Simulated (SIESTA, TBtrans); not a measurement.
**Transport through 5 layers of VN(001) between V(100) leads (relaxed at zero bias, lead layers held)**

Aim: how much does the transmission of 5 layers of VN(001) between V(100) leads (relaxed at zero bias, lead layers held) hang on the level of theory, and what does each level cost? The current runs along the third cell vector; the first and last atoms are layers of the leads.

Method: PBE, numerical atomic orbitals (DZP), PseudoDojo norm-conserving files converted to PSML; other levels are named step by step, in the first sound run; inputs show where later runs differ, in SIESTA 5.4.2 and TBtrans 5.4.2.

### Step 1. The structure

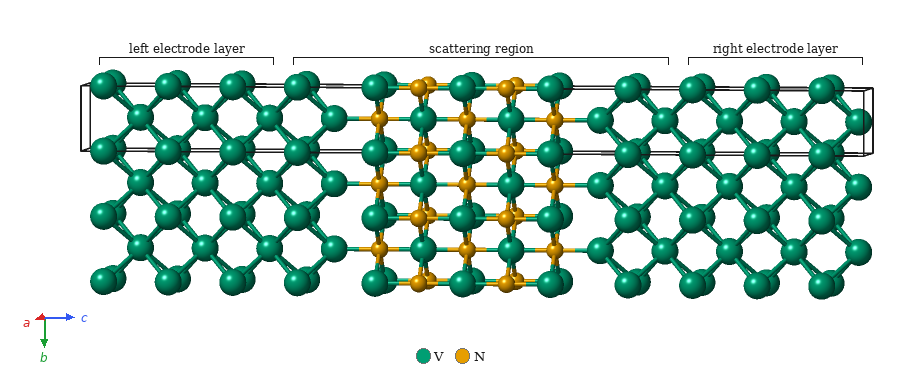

The starting structure, seen from the side, with the c axis across the page (vanadium teal, nitrogen orange). 1×3×1 cells are drawn. Some periodic images of atoms are drawn too.

The cell holds 27 atoms: 22 V and 5 N. Cell: a = 2.990 Å, b = 2.990 Å, c = 36.240 Å, α = 90.0°, β = 90.0°, γ = 90.0°. Regions: left electrode layer, 6 atoms (6 V); scattering region, 15 atoms (10 V and 5 N); right electrode layer, 6 atoms (6 V). The structure's axis is c.

### Step 2. Relaxation with the leads held

The cell was put together by a script, and a conductance hangs on how the channel binds, so the channel relaxes first, in a cell of fixed length. The input lists the atoms that are held; the electrode layers are among them, since they must match the electrode run.

Input file RELAX.fdf:

```
SystemLabel RELAX
NumberOfAtoms 27
NumberOfSpecies 2
%block ChemicalSpeciesLabel
  1 23 V
  2 7 N
%endblock ChemicalSpeciesLabel
LatticeConstant 1.0 Ang
%block LatticeVectors
  2.990000 0.000000 0.000000
  0.000000 2.990000 0.000000
  0.000000 0.000000 36.240000
%endblock LatticeVectors
AtomicCoordinatesFormat Ang
%block AtomicCoordinatesAndAtomicSpecies
  0.000000 0.000000 0.747500 1
  1.495000 1.495000 2.242500 1
  0.000000 0.000000 3.737500 1
  1.495000 1.495000 5.232500 1
  0.000000 0.000000 6.727500 1
  1.495000 1.495000 8.222500 1
  0.000000 0.000000 9.717500 1
  1.495000 1.495000 11.212500 1
  1.495000 1.495000 13.312500 2
  0.000000 0.000000 13.312500 1
  0.000000 0.000000 15.342500 2
  1.495000 1.495000 15.342500 1
  1.495000 1.495000 17.372500 2
  0.000000 0.000000 17.372500 1
  0.000000 0.000000 19.402500 2
  1.495000 1.495000 19.402500 1
  1.495000 1.495000 21.432500 2
  0.000000 0.000000 21.432500 1
  1.495000 1.495000 23.532500 1
  0.000000 0.000000 25.027500 1
  1.495000 1.495000 26.522500 1
  0.000000 0.000000 28.017500 1
  1.495000 1.495000 29.512500 1
  0.000000 0.000000 31.007500 1
  1.495000 1.495000 32.502500 1
  0.000000 0.000000 33.997500 1
  1.495000 1.495000 35.492500 1
%endblock AtomicCoordinatesAndAtomicSpecies
XC.Functional GGA
XC.Authors PBE
PAO.BasisSize DZP
PAO.EnergyShift 0.01 Ry
PAO.SplitNorm 0.15
Mesh.Cutoff 200 Ry
ElectronicTemperature 1200 K
Spin non-polarized
MaxSCFIterations 100
SCF.MustConverge false
SCF.DM.Tolerance 0.001
SCF.H.Tolerance 0.01 eV
SCF.Mixer.Method Pulay
SCF.Mixer.Weight 0.1
SCF.Mixer.History 8
WriteMullikenPop 1
%block kgrid.MonkhorstPack
  4 0 0 0.0
  0 4 0 0.0
  0 0 1 0.0
%endblock kgrid.MonkhorstPack
Diag.ParallelOverK true
MD.TypeOfRun Broyden
MD.Steps 14
MD.MaxForceTol 0.1 eV/Ang
MD.MaxDispl 0.15 Ang
Geometry.Must.Converge false
WriteForces true
WriteMDXmol true
%block Geometry.Constraints
  atom [1 -- 6]
  atom [22 -- 27]
%endblock Geometry.Constraints
```

The run is started by

```
$ OMP_NUM_THREADS=1 mpirun -n 4 siesta RELAX.fdf > relax.out
```

The program printed:

```text
[set-up: chosen lines alone; mixer, timer, moment and ruler lines and repeats of a warning are left out throughout]
                           *  WELCOME TO SIESTA  *
reinit: Reading from file RELAX.fdf
reinit: System Label: RELAX
Semicore shell(s) with  8 electrons included in the valence for V
%block PAO.Basis                 # Define Basis set
# WARNING: This information might be incomplete!
V                     5                    # Species label, number of l-shells
 n=3   0   1                         # n, l, Nzeta
   2.705
   1.000
 n=4   0   2                         # n, l, Nzeta
   7.341      5.463
   1.000      1.000
 n=3   1   1                         # n, l, Nzeta
   3.021
   1.000
 n=4   1   1                         # n, l, Nzeta
   7.341
   1.000
 n=3   2   2                         # n, l, Nzeta
   4.839      3.154
   1.000      1.000
N                     2                    # Species label, number of l-shells
 n=2   0   2                         # n, l, Nzeta
   3.944      2.617
   1.000      1.000
 n=2   1   2 P   1                   # n, l, Nzeta, Polarization, NzetaPol
   4.781      3.167
   1.000      1.000
%endblock PAO.Basis
siesta: System type = bulk
initatomlists: Number of atoms, orbitals, and projectors:     27   483   436
redata: Spin configuration                          = none
redata: Mesh Cutoff                                 =   200.0000 Ry
redata: Max. number of SCF Iter                     =      100
Total number of electrons:   311.000000
siesta: k-grid: Number of k-points = 11
  [ 1 -- 6 ]
  [ 22 -- 27 ]
                        Begin Broyden opt. move =      0
Attempting to read DM from file... Failed...
InitMesh: MESH = 30 x 30 x 320 = 288000
InitMesh: Mesh cutoff (required, used) =   200.000   215.489 Ry
[...]
iscf     Eharris(eV)        E_KS(eV)     FreeEng(eV)     dDmax    Ef(eV) dHmax(eV)
   scf:    1   -38691.332864   -43358.375200   -43358.909543  1.762252 -4.620187446.600692
   scf:    2  1430870.328638   426415.294941   426414.393596 23.983766-14.312585**********
   scf:    3  -156398.635094   -27912.043767   -27913.065377 23.935530 -4.873262**********
   scf:    4   -44043.420466   -39494.671568   -39496.112291  1.169988 -4.789490691.384802
   scf:    5   -47309.244549   -45232.582139   -45233.638704  0.655056 -4.947088186.581508
   scf:    6   -40119.905713   -44180.125406   -44180.760781  0.550875 -5.174391328.262095
   scf:    7   -43528.662862   -43889.358678   -43890.006302  0.085633 -5.236660354.426311
   scf:    8   -40797.949392   -42482.966888   -42483.709889  0.220780 -5.548446481.880033
   scf:    9   -45983.962052   -44509.598487   -44510.375540  0.238151 -5.759509288.947553
   scf:   10   -41891.790313   -44895.703974   -44897.089010  0.614407 -5.912124242.745180
   scf:   11   -41450.660324   -44703.089943   -44703.838474  0.562028 -5.596241259.352919
   scf:   12   -45810.154468   -45371.917571   -45372.813321  0.170253 -5.515254132.520641
[... 268 or more further cycles, with the geometry moves between them ...]
   scf:    4   -45532.159294   -45567.496011   -45568.679272  0.065506 -6.100423 45.701915
   scf:    5   -45590.479703   -45588.649247   -45589.832407  0.057005 -6.104295 10.436181
   scf:    6   -45590.385277   -45589.699564   -45590.878659  0.010132 -6.104736  5.947696
   scf:    7   -45590.078854   -45589.918629   -45591.097892  0.002811 -6.105082  4.197833
   scf:    8   -45590.215274   -45590.127785   -45591.304861  0.004336 -6.105362  1.266669
   scf:    9   -45590.148411   -45590.145853   -45591.322373  0.001277 -6.105531  0.082868
   scf:   10   -45590.138622   -45590.143948   -45591.320167  0.001195 -6.105645  0.435822
   scf:   11   -45590.145753   -45590.146009   -45591.322509  0.000724 -6.105607  0.010132
   scf:   12   -45590.145700   -45590.145907   -45591.322437  0.000266 -6.105615  0.074664
   scf:   13   -45590.146058   -45590.146023   -45591.322515  0.000171 -6.105618  0.010765
   scf:   14   -45590.145967   -45590.145997   -45591.322514  0.000077 -6.105653  0.016846
   scf:   15   -45590.145990   -45590.145996   -45591.322516  0.000036 -6.105666  0.006633
SCF Convergence by DM+H criterion
max |DM_out - DM_in|         :     0.0000360512
max |H_out - H_in|      (eV) :     0.0066332896
SCF cycle converged after 15 iterations
[...]
siesta: E_KS(eV) =           -45590.1460
[...]
Max    0.098613    constrained
[...]
outcoor: Relaxed atomic coordinates (Ang):
[...]
siesta: Final energy (eV):
siesta:  Band Struct. =  -10177.974873
siesta:       Kinetic =   19206.665126
siesta:       Hartree =    8913.092487
siesta:         Edftu =       0.000000
siesta:       Eso     =       0.000000
siesta:    Ext. field =       0.000000
siesta:         Exch. =   -6810.071803
siesta:         Corr. =    -456.213395
siesta:     Bulk bias =       0.000000
siesta:   Exch.-corr. =   -7266.285197
siesta:  Ion-electron =  -39836.125080
siesta:       Ion-ion =  -26607.493332
siesta:       Ekinion =       0.000000
siesta: D3 dispersion =       0.000000
siesta:         Total =  -45590.145996
siesta:         Fermi =      -6.105666
siesta: Atomic forces (eV/Ang):
siesta:      1   -0.000000   -0.000000   -0.006012
siesta:      2   -0.000000    0.000000    0.024477
siesta:      3    0.000000   -0.000000   -0.038726
siesta:      4    0.000000    0.000000    0.040756
siesta:      5   -0.000000   -0.000000    0.086021
siesta:      6   -0.000000   -0.000000    0.524241
siesta:      7    0.000000    0.000000   -0.048298
siesta:      8   -0.000000    0.000000   -0.098613
siesta:      9   -0.000000   -0.000000   -0.009405
siesta:     10    0.000000   -0.000000   -0.063583
siesta:     11    0.000000   -0.000000   -0.027576
siesta:     12   -0.000000    0.000000    0.009126
siesta:     13    0.000000   -0.000000   -0.005588
siesta:     14    0.000000   -0.000000   -0.009234
siesta:     15   -0.000000   -0.000000    0.004571
siesta:     16   -0.000000    0.000000   -0.022195
siesta:     17   -0.000000   -0.000000    0.000345
siesta:     18    0.000000    0.000000    0.038154
siesta:     19    0.000000    0.000000    0.028042
siesta:     20   -0.000000    0.000000   -0.055682
siesta:     21   -0.000000    0.000000   -0.079200
siesta:     22   -0.000000    0.000000   -0.285989
siesta:     23    0.000000   -0.000000   -0.101812
siesta:     24   -0.000000    0.000000    0.036824
siesta:     25   -0.000000    0.000000   -0.018940
siesta:     26   -0.000000    0.000000    0.003430
siesta:     27    0.000000   -0.000000   -0.002997
siesta: ----------------------------------------
siesta:    Tot   -0.000000    0.000000   -0.077860
[...]
WARNING: BASIS_ENTHALPY and BASIS_HARRIS_ENTHALPY files are deprecated. They will be removed in future releases.
[...]
Mulliken Atomic Populations:
Atom #   charge [q] valence [e]  Species
     1    -0.000067   13.000067  V
     2    -0.000708   13.000708  V
     3     0.001530   12.998470  V
     4    -0.000556   13.000556  V
     5    -0.007517   13.007517  V
     6     0.010770   12.989230  V
     7    -0.015251   13.015251  V
     8     0.187512   12.812488  V
     9    -0.853925    5.853925  N
    10     0.672449   12.327551  V
    11    -0.826239    5.826239  N
    12     0.827944   12.172056  V
    13    -0.837274    5.837274  N
    14     0.844389   12.155611  V
    15    -0.827163    5.827163  N
    16     0.829340   12.170660  V
    17    -0.854078    5.854078  N
    18     0.670704   12.329296  V
    19     0.192413   12.807587  V
    20    -0.020898   13.020898  V
    21     0.010599   12.989401  V
    22    -0.003918   13.003918  V
    23    -0.001400   13.001400  V
    24     0.000133   12.999867  V
    25     0.000261   12.999739  V
    26    -0.000575   13.000575  V
    27     0.001528   12.998472  V
--------------------
 Total    -0.000000
[...]
Job completed
Job completed
```

Run time: 9.7 min. Hardware: 4 MPI ranks of Arm Neoverse V2, shared host; peak memory 1.2 GiB.

Relaxation path:

| step | energy less that of the first step (eV) |
| --- | --- |
| 1 | 0.0000 |
| 2 | -0.1306 |
| 3 | -0.2784 |
| 4 | -0.2879 |
| 5 | -0.3349 |

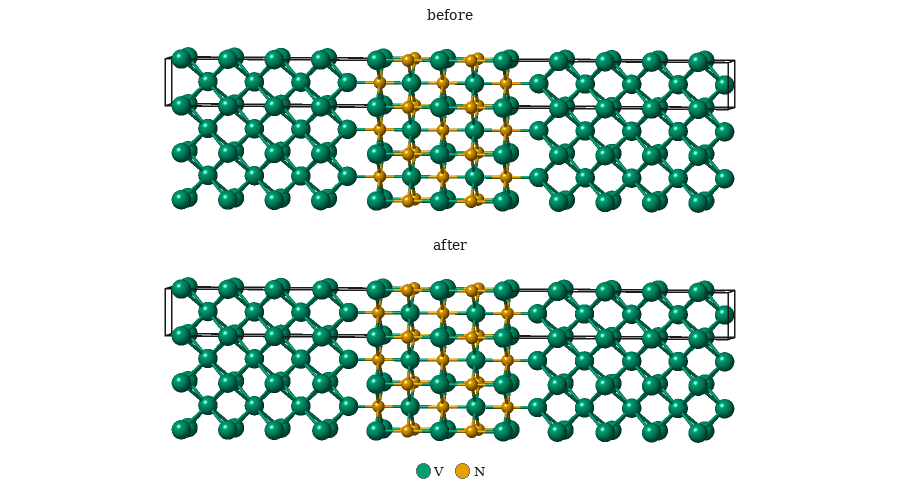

Before and after, at one scale.

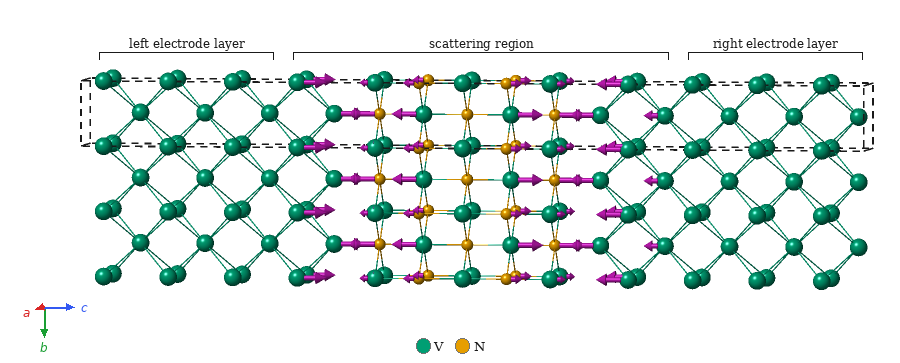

Displacements in the relaxation, exaggerated; the longest in the cell stands for 0.10 Å. 1×3×1 cells are drawn. Some periodic images of atoms are drawn too.

The atoms that moved most (Å):

| atom | dx | dy | dz | length |
| --- | --- | --- | --- | --- |
| N9 | 0.000 | 0.000 | -0.095 | 0.095 |
| N17 | 0.000 | 0.000 | 0.092 | 0.092 |
| V16 | 0.000 | 0.000 | 0.085 | 0.085 |
| V20 | 0.000 | 0.000 | -0.085 | 0.085 |
| V12 | 0.000 | 0.000 | -0.085 | 0.085 |
| V19 | 0.000 | 0.000 | -0.083 | 0.083 |
| V8 | 0.000 | 0.000 | 0.080 | 0.080 |
| V7 | 0.000 | 0.000 | 0.074 | 0.074 |

The relaxed structure:

```cif
data_structure
_symmetry_space_group_name_H-M 'P 1'
_symmetry_Int_Tables_number 1
_cell_length_a 2.9900
_cell_length_b 2.9900
_cell_length_c 36.2400
_cell_angle_alpha 90.000
_cell_angle_beta 90.000
_cell_angle_gamma 90.000
_cell_volume 323.99
loop_
_atom_site_label
_atom_site_type_symbol
_atom_site_fract_x
_atom_site_fract_y
_atom_site_fract_z
_atom_site_occupancy
V1 V 0.00000 0.00000 0.02063 1
V2 V 0.50000 0.50000 0.06188 1
V3 V 0.00000 0.00000 0.10313 1
V4 V 0.50000 0.50000 0.14438 1
V5 V 0.00000 0.00000 0.18564 1
V6 V 0.50000 0.50000 0.22689 1
V7 V 0.00000 0.00000 0.27019 1
V8 V 0.50000 0.50000 0.31160 1
N9 N 0.50000 0.50000 0.36472 1
V10 V 0.00000 0.00000 0.36657 1
N11 N 0.00000 0.00000 0.42231 1
V12 V 0.50000 0.50000 0.42102 1
N13 N 0.50000 0.50000 0.47943 1
V14 V 0.00000 0.00000 0.47942 1
N15 N 0.00000 0.00000 0.53642 1
V16 V 0.50000 0.50000 0.53774 1
N17 N 0.50000 0.50000 0.59393 1
V18 V 0.00000 0.00000 0.59218 1
V19 V 0.50000 0.50000 0.64706 1
V20 V 0.00000 0.00000 0.68826 1
V21 V 0.50000 0.50000 0.73053 1
V22 V 0.00000 0.00000 0.77311 1
V23 V 0.50000 0.50000 0.81436 1
V24 V 0.00000 0.00000 0.85562 1
V25 V 0.50000 0.50000 0.89687 1
V26 V 0.00000 0.00000 0.93812 1
V27 V 0.50000 0.50000 0.97937 1
```

This step gave:

* free energy: -45591.3225 eV
* Fermi energy: -6.106 eV
* orbitals: 483
* largest force component on a free atom: 0.09861 eV/Å
* geometry steps: 6

The path lists 5 of the run's 6 geometries; the energy of the last one is missing from the table. From the first geometry to the last the energy changes by -0.336 eV.

### Step 3. Bulk run of the lead

This step: PBE, numerical atomic orbitals (DZP), PseudoDojo norm-conserving files converted to PSML; periodic bulk run (SIESTA 5.4.2).

System of this step: principal layer of the lead. The cell holds 6 atoms: 6 V. Its edges and angles: a = 2.990 Å, b = 2.990 Å, c = 8.970 Å, α = 90.0°, β = 90.0°, γ = 90.0°. The structure's axis is c.

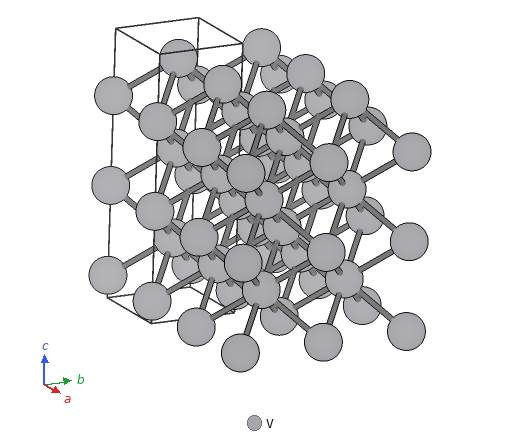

The cell of this step (vanadium grey). 3×2×1 cells are drawn. Some periodic images of atoms are drawn too.

The half-infinite leads enter through self-energies, which come from the Hamiltonian of one bulk principal layer. This run also gives the lead's Fermi level, to which the junction is matched.

Input file ELEC.fdf:

```
SystemLabel ELEC
NumberOfAtoms 6
NumberOfSpecies 2
%block ChemicalSpeciesLabel
  1 23 V
  2 7 N
%endblock ChemicalSpeciesLabel
LatticeConstant 1.0 Ang
%block LatticeVectors
  2.990000 0.000000 0.000000
  0.000000 2.990000 0.000000
  0.000000 0.000000 8.970000
%endblock LatticeVectors
AtomicCoordinatesFormat Ang
%block AtomicCoordinatesAndAtomicSpecies
  0.000000 0.000000 0.747500 1
  1.495000 1.495000 2.242500 1
  0.000000 0.000000 3.737500 1
  1.495000 1.495000 5.232500 1
  0.000000 0.000000 6.727500 1
  1.495000 1.495000 8.222500 1
%endblock AtomicCoordinatesAndAtomicSpecies
XC.Functional GGA
XC.Authors PBE
PAO.BasisSize DZP
PAO.EnergyShift 0.01 Ry
PAO.SplitNorm 0.15
Mesh.Cutoff 300 Ry
ElectronicTemperature 300 K
Spin non-polarized
MaxSCFIterations 200
SCF.MustConverge true
SCF.DM.Tolerance 0.0001
SCF.H.Tolerance 0.001 eV
SCF.Mixer.Method Pulay
SCF.Mixer.Weight 0.05
SCF.Mixer.History 10
WriteMullikenPop 1
%block kgrid.MonkhorstPack
  10 0 0 0.0
  0 10 0 0.0
  0 0 12 0.0
%endblock kgrid.MonkhorstPack
Diag.ParallelOverK true
TS.HS.Save true
TS.DE.Save true
```

The run is started by

```
$ OMP_NUM_THREADS=1 mpirun -n 4 siesta ELEC.fdf > periodic.lead.out
```

The program printed:

```text
[set-up: chosen lines alone; mixer, timer, moment and ruler lines and repeats of a warning are left out throughout]
                           *  WELCOME TO SIESTA  *
reinit: Reading from file ELEC.fdf
reinit: System Label: ELEC
Semicore shell(s) with  8 electrons included in the valence for V
%block PAO.Basis                 # Define Basis set
# WARNING: This information might be incomplete!
V                     5                    # Species label, number of l-shells
 n=3   0   1                         # n, l, Nzeta
   2.705
   1.000
 n=4   0   2                         # n, l, Nzeta
   7.341      5.463
   1.000      1.000
 n=3   1   1                         # n, l, Nzeta
   3.021
   1.000
 n=4   1   1                         # n, l, Nzeta
   7.341
   1.000
 n=3   2   2                         # n, l, Nzeta
   4.839      3.154
   1.000      1.000
N                     2                    # Species label, number of l-shells
 n=2   0   2                         # n, l, Nzeta
   3.944      2.617
   1.000      1.000
 n=2   1   2 P   1                   # n, l, Nzeta, Polarization, NzetaPol
   4.781      3.167
   1.000      1.000
%endblock PAO.Basis
siesta: System type = bulk
initatomlists: Number of atoms, orbitals, and projectors:      6   114   108
redata: Spin configuration                          = none
redata: Mesh Cutoff                                 =   300.0000 Ry
redata: Max. number of SCF Iter                     =      200
Total number of electrons:    78.000000
siesta: k-grid: Number of k-points = 660
Attempting to read DM from file... Failed...
InitMesh: MESH = 32 x 32 x 96 = 98304
InitMesh: Mesh cutoff (required, used) =   300.000   316.563 Ry
[...]
iscf     Eharris(eV)        E_KS(eV)     FreeEng(eV)     dDmax    Ef(eV) dHmax(eV)
   scf:    1   -11959.954222   -12036.269662   -12036.288496  1.303926 -5.269869  7.594590
   scf:    2   -12040.574528   -12038.461755   -12038.480502  0.026254 -5.426381  6.708131
   scf:    3   -12049.135493   -12046.202257   -12046.229291  0.187961 -6.685976  0.128820
   scf:    4   -12046.207005   -12046.207842   -12046.234335  0.006885 -6.641544  0.111483
   scf:    5   -12046.210424   -12046.209485   -12046.236016  0.011800 -6.669120  0.005116
   scf:    6   -12046.209677   -12046.209600   -12046.236062  0.001304 -6.667695  0.010356
   scf:    7   -12046.209608   -12046.209605   -12046.236071  0.000465 -6.670993  0.002516
   scf:    8   -12046.209602   -12046.209604   -12046.236072  0.000035 -6.671346  0.001401
mix: Pulay -- inversion failed, > SVD [rank/size] 4 / 7
   scf:    9   -12046.209603   -12046.209603   -12046.236072  0.000049 -6.671065  0.001923
   scf:   10   -12046.209603   -12046.209603   -12046.236072  0.000007 -6.671035  0.001965
   scf:   11   -12046.209603   -12046.209603   -12046.236072  0.000003 -6.671062  0.001868
   scf:   12   -12046.209600   -12046.209601   -12046.236072  0.000052 -6.671508  0.000572
SCF Convergence by DM+H criterion
max |DM_out - DM_in|         :     0.0000518084
max |H_out - H_in|      (eV) :     0.0005715365
SCF cycle converged after 12 iterations
[...]
siesta: E_KS(eV) =           -12046.2096
[...]
Max    0.000007    constrained
[...]
siesta: Final energy (eV):
siesta:  Band Struct. =   -2677.861372
siesta:       Kinetic =    4985.190293
siesta:       Hartree =    2337.886066
siesta:         Edftu =       0.000000
siesta:       Eso     =       0.000000
siesta:    Ext. field =       0.000000
siesta:         Exch. =   -1753.594411
siesta:         Corr. =    -116.062084
siesta:     Bulk bias =       0.000000
siesta:   Exch.-corr. =   -1869.656495
siesta:  Ion-electron =  -10451.709606
siesta:       Ion-ion =   -7047.919859
siesta:       Ekinion =       0.000000
siesta: D3 dispersion =       0.000000
siesta:         Total =  -12046.209601
siesta:         Fermi =      -6.671508
[...]
WARNING: BASIS_ENTHALPY and BASIS_HARRIS_ENTHALPY files are deprecated. They will be removed in future releases.
[...]
Mulliken Atomic Populations:
Atom #   charge [q] valence [e]  Species
     1    -0.000000   13.000000  V
     2    -0.000001   13.000001  V
     3    -0.000000   13.000000  V
     4     0.000000   13.000000  V
     5     0.000001   12.999999  V
     6     0.000000   13.000000  V
--------------------
 Total     0.000000
[...]
Job completed
Job completed
```

Elapsed: 26 s, on 4 MPI ranks; peak memory 0.75 GiB.

Numbers from this step:

- free energy: -12046.2361 eV
- Fermi energy: -6.672 eV
- orbitals: 114
- largest coupling past the next principal layer: 0 eV

SIESTA lists orbital radii in bohr. The longest on the lead's atoms, 7.34 bohr, is 3.88 Å, so two such orbitals overlap up to 7.77 Å; the nearest atoms of layers two apart are 10.68 Å apart. The projectors of the pseudopotentials let the Hamiltonian reach a little farther than the overlap.

The open system couples each principal layer to its neighbours alone. The stored Hamiltonian has no element past the next layer.

(Part 1 of 3 ends here.)

[Logs are printed without paths, hosts, clocks, repeated set-up lines and the standing remarks that a program may print on its own settings, such as how far it seeks lower states.]

[Hosts, paths, dates, database ids (printed as entryN), source tags and the programs' standing remarks are cut or masked in the printed files.]

[The hand estimate by Mott's formula is printed only where it lies within 25 % of the full integral.]
